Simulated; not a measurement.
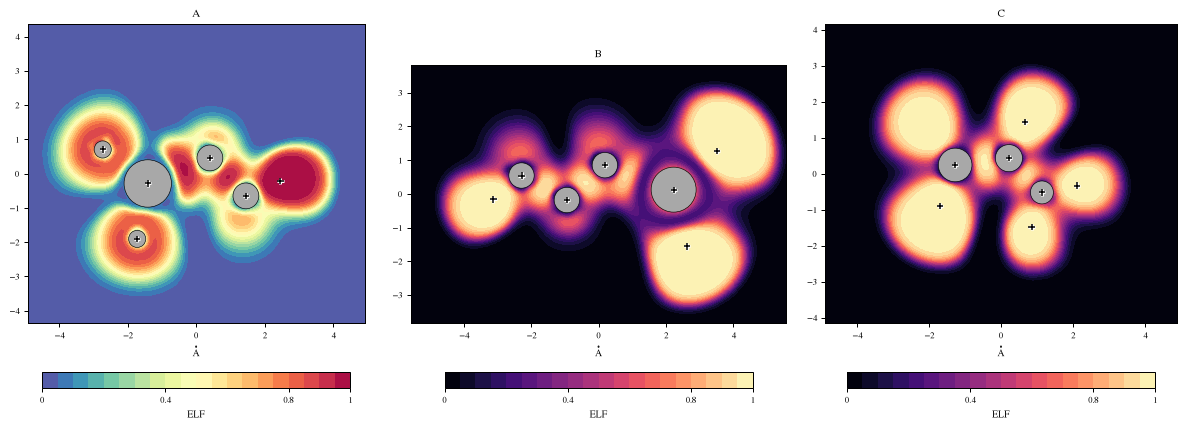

The electron localisation function of 3 systems, each on a plane through atoms (crosses mark nuclei in the plane; grey discs cover the cores).

All numbers below come from RKS PBE0-D4/def2-TZVPP.

System 1: C₅H₁₃In (SMILES CC(C)(C)[CH2][InH2]), the plane of atoms C5, In6 and H18. Geometry: PBE0-D4/def2-TZVP; core potentials replace the inner electrons of In.

```yaml
atoms:
  - { symbol: C, position_ang: [-0.5001, -1.4808, -0.0969] }
  - { symbol: C, position_ang: [0.3837, -0.2368, -0.1103] }
  - { symbol: C, position_ang: [1.8340, -0.6560, 0.1383] }
  - { symbol: C, position_ang: [0.2903, 0.4371, -1.4762] }
  - { symbol: C, position_ang: [-0.0521, 0.7338, 0.9895] }
  - { symbol: In, position_ang: [-2.0730, 1.5089, 0.9139] }
  - { symbol: H, position_ang: [-0.4646, -1.9756, 0.8783] }
  - { symbol: H, position_ang: [-0.1734, -2.2038, -0.8497] }
  - { symbol: H, position_ang: [-1.5429, -1.2290, -0.3140] }
  - { symbol: H, position_ang: [2.4981, 0.2128, 0.1308] }
  - { symbol: H, position_ang: [2.1827, -1.3529, -0.6300] }
  - { symbol: H, position_ang: [1.9369, -1.1472, 1.1098] }
  - { symbol: H, position_ang: [0.9032, 1.3429, -1.5084] }
  - { symbol: H, position_ang: [-0.7418, 0.7151, -1.7119] }
  - { symbol: H, position_ang: [0.6397, -0.2302, -2.2691] }
  - { symbol: H, position_ang: [0.0589, 0.2644, 1.9748] }
  - { symbol: H, position_ang: [0.6106, 1.6078, 1.0076] }
  - { symbol: H, position_ang: [-3.2023, 1.0824, -0.3290] }
  - { symbol: H, position_ang: [-2.5881, 2.6071, 2.1524] }
```

System 2: C₄H₉AlF₂, the plane of atoms F6, Al5 and F7. Geometry: PBE0-D4/def2-TZVP.

```xyz
16

C     0.3585    0.6849    1.3147
C     0.0129   -0.0176   -0.0023
C     1.0690   -1.0764   -0.3117
C    -1.3592   -0.6833    0.1397
Al   -0.0784    1.3263   -1.4263
F    -1.1653    2.5605   -1.3455
F     0.9012    1.3040   -2.7488
H     0.3652   -0.0467    2.1342
H    -0.3698    1.4580    1.5758
H     1.3494    1.1490    1.2919
H     0.8547   -1.6166   -1.2377
H     1.1050   -1.8162    0.4994
H     2.0699   -0.6471   -0.4077
H    -1.6477   -1.2387   -0.7581
H    -1.3378   -1.4028    0.9696
H    -2.1503    0.0399    0.3568
```

System 3: CH₈BNSi, the plane of atoms C2, N1 and H5. Geometry: PBE0-D4/def2-TZVP.

```yaml
atoms:
  - { symbol: N, position_ang: [-1.9202, 0.0983, 0.1875] }
  - { symbol: C, position_ang: [-0.7918, 0.7094, -0.1258] }
  - { symbol: B, position_ang: [0.4784, 0.7265, 0.6897] }
  - { symbol: Si, position_ang: [1.3518, -0.7750, -0.4115] }
  - { symbol: H, position_ang: [-2.0068, -0.3517, 1.0851] }
  - { symbol: H, position_ang: [-2.6753, -0.0205, -0.4660] }
  - { symbol: H, position_ang: [1.2335, 1.6332, 0.4343] }
  - { symbol: H, position_ang: [-0.8246, 1.1638, -1.1175] }
  - { symbol: H, position_ang: [0.4082, 0.3011, 1.8195] }
  - { symbol: H, position_ang: [2.7339, -0.9765, 0.1056] }
  - { symbol: H, position_ang: [0.6261, -2.0766, -0.2939] }
  - { symbol: H, position_ang: [1.4636, -0.4871, -1.8729] }
```

> Match each panel to its system.

Panel A is system 2, C₄H₉AlF₂: the plane holds C, Al, F and H. C–C (1.53 Å): the ELF peaks at about 0.95 between the atoms; a covalent bond. Panel B is system 1, C₅H₁₃In: the plane holds C, In and H. C–C (1.53 Å): the ELF peaks at about 0.95 between the atoms; localised, covalent bonding. Panel C is system 3, CH₈BNSi: the plane holds N, C, B and H. C–N (1.32 Å): the ELF peaks at about 0.90 between the atoms: localised, covalent bonding.

Timing: 3 timed runs behind this (PBE0-D4/def2-TZVPP single point; inputs of 12 to 19 atoms) took 3 to 14 s of wall time each, on 2 to 4 threads of AMD EPYC 9R45 or Arm Neoverse V1. Launch command of the longest: `dft run in.yaml --threads 4 --pin off --events-out ev --progress --plain --max-ram 11315MiB`. The hosts were shared with other jobs. The program was a development build.
